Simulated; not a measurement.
Geometry relaxation of C$_{2}$H$_{2}$SSi (part 2 of 2)

C$_{2}$H$_{2}$SSi; RKS PBE-D4/def2-SVP.

Geometry of the input (Å):
```
C  -0.5095  0.9880  -0.1946
Si -0.7496  -0.2276  1.0726
C  0.5658  -1.2786  0.3630
S  1.6144  -2.3198  -0.0386
H  0.1652  -1.2788  1.3444
H  -1.1244  1.8864  -0.1921
```

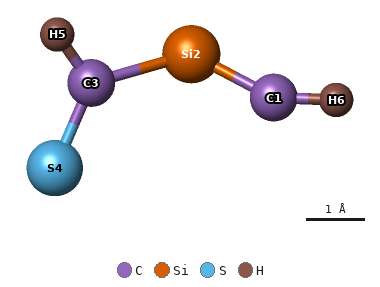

*The geometry at step 17 of the log (ball-and-stick view, seen on its broad side; atoms are numbered from 1 in the order of the input).*

Trajectory as extended XYZ, continued:
```
6
Properties=species:S:1:pos:R:3:forces:R:3 step=6 energy=-20795.36723
C    -0.9940    1.2527   -0.3926    0.2598   0.7496  -0.2328
Si   -0.7198   -0.2825    0.1579   -0.4180  -0.8333  -0.2110
C     0.5680   -1.4728    0.5382    1.1238  -0.9413   2.2199
S     1.6867   -2.6156    0.1089   -0.7967   0.7549  -0.2282
H     0.5023   -1.2568    1.7110    0.2207  -0.3420  -1.4496
H    -1.0815    2.1445    0.2314   -0.3896   0.6121  -0.0984
6
Properties=species:S:1:pos:R:3:forces:R:3 step=7 energy=-20795.42602
C    -0.9621    1.2865   -0.3518    0.7822  -0.3636  -0.0013
Si   -0.7203   -0.3049    0.0107    0.0883  -0.8981   0.4763
C     0.6003   -1.4736    0.7302    1.0801  -1.7020  -4.9396
S     1.6317   -2.6184    0.0301   -1.3403   1.5618   0.9326
H     0.5681   -1.3118    1.7403   -0.0148   0.4109   3.5965
H    -1.1560    2.1917    0.1953   -0.5955   0.9909  -0.0644
6
Properties=species:S:1:pos:R:3:forces:R:3 step=8 energy=-20795.71023
C    -0.8415    1.2643   -0.3209    0.0990   0.2908   0.3632
Si   -0.7413   -0.3114    0.2090   -0.2078  -0.0110  -0.4286
C     0.6583   -1.4204    0.6958    0.3080  -1.3576  -2.0075
S     1.6121   -2.5675   -0.0315   -0.4695   1.0199   0.3651
H     0.5021   -1.4163    1.7447    0.3770  -0.1478   2.0944
H    -1.2279    2.2208    0.0576   -0.1066   0.2056  -0.3866
6
Properties=species:S:1:pos:R:3:forces:R:3 step=9 energy=-20795.83645
C    -0.7239    1.3155   -0.2585   -0.8379   0.0390   0.6576
Si   -0.8170   -0.3166    0.2088    0.1606   0.5865  -0.3251
C     0.5290   -1.5616    0.7274    1.4799  -0.1546   0.6628
S     1.6535   -2.4633   -0.1203   -1.3390   0.9049   0.6550
H     0.6246   -1.4916    1.8833   -0.2526  -0.3557  -1.2607
H    -1.3046    2.2872   -0.0859    0.7890  -1.0201  -0.3896
6
Properties=species:S:1:pos:R:3:forces:R:3 step=10 energy=-20796.01278
C    -0.7225    1.2618   -0.2427   -0.5030   0.5598   0.2786
Si   -0.8279   -0.3218    0.2714    0.0527   0.0170  -0.0574
C     0.5895   -1.4627    0.7691    0.0269  -0.6836   1.1415
S     1.5799   -2.3417   -0.1880   -0.1179   0.3142   0.1355
H     0.5867   -1.6128    1.9188    0.1355   0.1887  -1.2172
H    -1.2440    2.2468   -0.1739    0.4058  -0.3961  -0.2810
6
Properties=species:S:1:pos:R:3:forces:R:3 step=11 energy=-20796.12223
C    -0.7429    1.2264   -0.1771   -0.1311   0.0179   0.0679
Si   -0.8896   -0.3301    0.4024   -0.0392   0.1475  -0.0649
C     0.5490   -1.4978    0.8163    0.1094  -0.0407   0.1512
S     1.5826   -2.1558   -0.2556   -0.0819   0.0392   0.1244
H     0.6033   -1.7124    1.9133    0.0506  -0.0560  -0.2421
H    -1.1406    2.2393   -0.3446    0.0921  -0.1078  -0.0365
6
Properties=species:S:1:pos:R:3:forces:R:3 step=12 energy=-20796.12187 accepted=F
C    -0.7571    1.2211   -0.1562   -0.0261   0.1606  -0.1073
Si   -0.9218   -0.3029    0.4770    0.2314  -0.3954   0.0499
C     0.5575   -1.5001    0.8177   -0.1986   0.1735   0.0306
S     1.5983   -2.1106   -0.2697   -0.1296   0.0694   0.1135
H     0.5934   -1.7638    1.8986    0.1071  -0.0846  -0.0857
H    -1.1086    2.2258   -0.4128    0.0157   0.0766  -0.0010
6
Properties=species:S:1:pos:R:3:forces:R:3 step=13 energy=-20796.12952
C    -0.7550    1.2229   -0.1708   -0.0358   0.0144   0.0231
Si   -0.8996   -0.3205    0.4360   -0.0114   0.0493  -0.0111
C     0.5481   -1.4950    0.8254    0.0313  -0.0002   0.0753
S     1.5814   -2.1214   -0.2614   -0.0181   0.0049   0.0303
H     0.6075   -1.7529    1.9079    0.0084  -0.0204  -0.1014
H    -1.1207    2.2365   -0.3824    0.0255  -0.0480  -0.0160
6
Properties=species:S:1:pos:R:3:forces:R:3 step=14 energy=-20796.13188
C    -0.7548    1.2199   -0.1722   -0.0217  -0.0175  -0.0082
Si   -0.9032   -0.3012    0.4893    0.0279   0.0427  -0.0073
C     0.5455   -1.4922    0.8365    0.0000  -0.0133   0.0353
S     1.5797   -2.0758   -0.2721    0.0056   0.0004  -0.0146
H     0.6046   -1.8073    1.9009   -0.0149   0.0032  -0.0166
H    -1.1100    2.2261   -0.4276    0.0031  -0.0154   0.0114
6
Properties=species:S:1:pos:R:3:forces:R:3 step=15 energy=-20796.13264
C    -0.7544    1.2192   -0.1799   -0.0222   0.0256  -0.0239
Si   -0.8949   -0.2888    0.5115    0.0231   0.0286   0.0032
C     0.5448   -1.4934    0.8417   -0.0047  -0.0185   0.0355
S     1.5788   -2.0596   -0.2761    0.0176  -0.0064  -0.0229
H     0.6002   -1.8312    1.8991   -0.0182   0.0075  -0.0110
H    -1.1128    2.2234   -0.4415    0.0045  -0.0368   0.0191
6
Properties=species:S:1:pos:R:3:forces:R:3 step=16 energy=-20796.12974 accepted=F
C    -0.7504    1.2284   -0.2418   -0.0049  -0.4661   0.2792
Si   -0.8159   -0.1900    0.6617    0.1009   0.4404  -0.2529
C     0.5461   -1.5064    0.8755   -0.0001  -0.1814   0.1998
S     1.5783   -1.9717   -0.2970   -0.0245   0.0094   0.0747
H     0.5609   -1.9978    1.8850   -0.0417   0.2114  -0.3256
H    -1.1572    2.2070   -0.5288   -0.0298  -0.0136   0.0249
6
Properties=species:S:1:pos:R:3:forces:R:3 step=17 energy=-20796.13596
C    -0.7587    1.2287   -0.2073    0.0206   0.0139  -0.0211
Si   -0.8473   -0.2451    0.5601    0.0011   0.0135   0.0168
C     0.5471   -1.5042    0.8518   -0.0006  -0.0060   0.0425
S     1.5830   -2.0446   -0.2792    0.0151  -0.0084  -0.0185
H     0.5806   -1.8885    1.8944   -0.0167   0.0039  -0.0284
H    -1.1431    2.2233   -0.4651   -0.0196  -0.0169   0.0088
6
Properties=species:S:1:pos:R:3:forces:R:3 step=18 energy=-20796.13431 accepted=F
C    -0.7489    1.2392   -0.2299   -0.0607   0.0395  -0.0126
Si   -0.7942   -0.1911    0.6249    0.0751   0.0778  -0.0038
C     0.5661   -1.4931    0.8700   -0.1616  -0.2859   0.1840
S     1.5799   -2.0248   -0.2881    0.0487   0.0538   0.0254
H     0.5444   -1.9706    1.8821    0.0657   0.1735  -0.2150
H    -1.1856    2.2100   -0.5042    0.0327  -0.0587   0.0221
6
Properties=species:S:1:pos:R:3:forces:R:3 step=19 energy=-20796.13802
C    -0.7546    1.2325   -0.2218   -0.0035   0.0237  -0.0221
Si   -0.8203   -0.2180    0.5920    0.0095   0.0153   0.0129
C     0.5477   -1.5079    0.8578    0.0005  -0.0306   0.0753
S     1.5840   -2.0318   -0.2821    0.0115  -0.0050  -0.0103
H     0.5673   -1.9233    1.8899   -0.0122   0.0179  -0.0651
H    -1.1623    2.2180   -0.4809   -0.0059  -0.0213   0.0093
6
Properties=species:S:1:pos:R:3:forces:R:3 step=20 energy=-20796.13978
C    -0.7557    1.2378   -0.2399   -0.0024  -0.0591   0.0372
Si   -0.7907   -0.1910    0.6196    0.0281   0.0812  -0.0297
C     0.5502   -1.5132    0.8635   -0.0141  -0.0300   0.0767
S     1.5870   -2.0262   -0.2826    0.0015   0.0023   0.0051
H     0.5540   -1.9553    1.8856   -0.0095   0.0343  -0.0933
H    -1.1830    2.2174   -0.4915   -0.0036  -0.0289   0.0041
6
Properties=species:S:1:pos:R:3:forces:R:3 step=21 energy=-20796.14240
C    -0.7564    1.2425   -0.2575   -0.0053  -0.0710   0.0473
Si   -0.7438   -0.1499    0.6612    0.0241   0.0852  -0.0392
C     0.5514   -1.5187    0.8703   -0.0049  -0.0381   0.0672
S     1.5902   -2.0150   -0.2833   -0.0100   0.0070   0.0200
H     0.5313   -1.9987    1.8750   -0.0051   0.0404  -0.0988
H    -1.2111    2.2093   -0.5109    0.0012  -0.0235   0.0034
6
Properties=species:S:1:pos:R:3:forces:R:3 step=22 energy=-20796.14548
C    -0.7619    1.2473   -0.2701   -0.0213   0.0763  -0.0773
Si   -0.6691   -0.0870    0.7171    0.0328  -0.0922   0.0693
C     0.5525   -1.5264    0.8765   -0.0041   0.0271   0.0044
S     1.5969   -2.0043   -0.2810   -0.0128   0.0040   0.0159
H     0.4940   -2.0525    1.8531   -0.0091   0.0051  -0.0293
H    -1.2507    2.1924   -0.5409    0.0144  -0.0203   0.0170
6
Properties=species:S:1:pos:R:3:forces:R:3 step=23 energy=-20796.14114 accepted=F
C    -0.7824    1.2434   -0.3091    0.1573  -0.4782   0.3628
Si   -0.5582    0.0012    0.8009   -0.0287   0.3181  -0.2842
C     0.5619   -1.5279    0.8909   -0.0783  -0.0827   0.0240
S     1.6046   -1.9877   -0.2785   -0.0196   0.0216   0.0640
H     0.4345   -2.1335    1.8207    0.0229   0.1678  -0.1564
H    -1.2986    2.1741   -0.5702   -0.0537   0.0533  -0.0103
6
Properties=species:S:1:pos:R:3:forces:R:3 step=24 energy=-20796.14723
C    -0.7692    1.2382   -0.2876   -0.0051   0.0005   0.0054
Si   -0.6175   -0.0442    0.7647    0.0121   0.0072  -0.0068
C     0.5528   -1.5255    0.8797   -0.0107   0.0022   0.0082
S     1.6002   -1.9909   -0.2802    0.0028  -0.0008  -0.0001
H     0.4642   -2.0862    1.8335    0.0012  -0.0033  -0.0057
H    -1.2688    2.1781   -0.5553   -0.0003  -0.0057  -0.0009
6
Properties=species:S:1:pos:R:3:forces:R:3 step=25 energy=-20796.14735
C    -0.7747    1.2369   -0.2964   -0.0019  -0.0754   0.0745
Si   -0.5623    0.0012    0.8060    0.0132   0.0550  -0.0778
C     0.5536   -1.5281    0.8830   -0.0219   0.0228   0.0075
S     1.6050   -1.9830   -0.2778   -0.0021   0.0005   0.0052
H     0.4346   -2.1213    1.8146   -0.0064   0.0264  -0.0237
H    -1.2945    2.1639   -0.5747    0.0191  -0.0292   0.0143
6
Properties=species:S:1:pos:R:3:forces:R:3 step=26 energy=-20796.14754
C    -0.7751    1.2333   -0.2944   -0.0102   0.0256   0.0052
Si   -0.5765   -0.0105    0.7959    0.0238  -0.0045  -0.0031
C     0.5563   -1.5233    0.8836   -0.0449  -0.0212  -0.0071
S     1.6025   -1.9843   -0.2795    0.0108   0.0059   0.0067
H     0.4395   -2.1121    1.8177    0.0137   0.0185  -0.0037
H    -1.2849    2.1665   -0.5687    0.0068  -0.0243   0.0020
6
Properties=species:S:1:pos:R:3:forces:R:3 step=27 energy=-20796.14783
C    -0.7770    1.2348   -0.2944    0.0020  -0.0020  -0.0013
Si   -0.5613   -0.0018    0.8000    0.0009   0.0019   0.0004
C     0.5530   -1.5263    0.8815    0.0058  -0.0035  -0.0072
S     1.6059   -1.9856   -0.2767   -0.0044   0.0019   0.0058
H     0.4334   -2.1150    1.8147   -0.0019   0.0010   0.0006
H    -1.2923    2.1635   -0.5704   -0.0024   0.0007   0.0015
```

Summary:

| quantity | value |
| --- | --- |
| outcome | converged |
| total energy | −20796.1479 eV |
| mean-field energy | −20795.9881 eV |
| dispersion energy | −0.1597 eV |
| SCF solution under orbital rotations | stable |
| largest force (length of the vector) at the end | 0.010 eV/Å |
| dipole moment | 1.59 D |
| hardware | 2 threads of Arm Neoverse V1, 23 GiB of memory available, shared host |
| wall time | 32 s (CPU time 59 s) |
| peak memory | 0.14 GiB |
